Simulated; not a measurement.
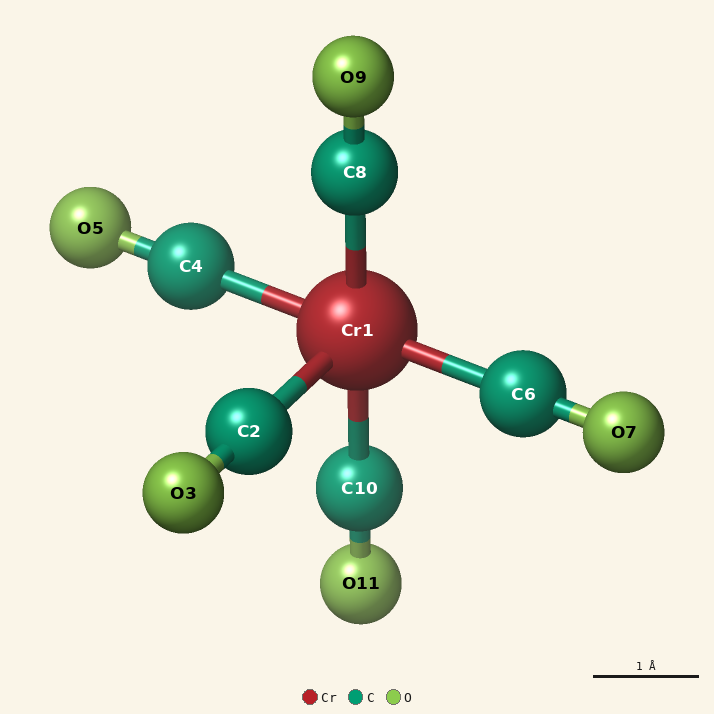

Source: calculation with the program.

Atoms carry their numbers in the input. Charge 0, singlet. Geometry: a fixed input geometry, not necessarily a minimum.

Estimate the angles C2–Cr1–C4, C4–Cr1–C6, Cr1–C2–O3, Cr1–C4–O5.

```tsv
angle	degrees
C2–Cr1–C4	90.0
C4–Cr1–C6	180.0
Cr1–C2–O3	180.0
Cr1–C4–O5	180.0
```
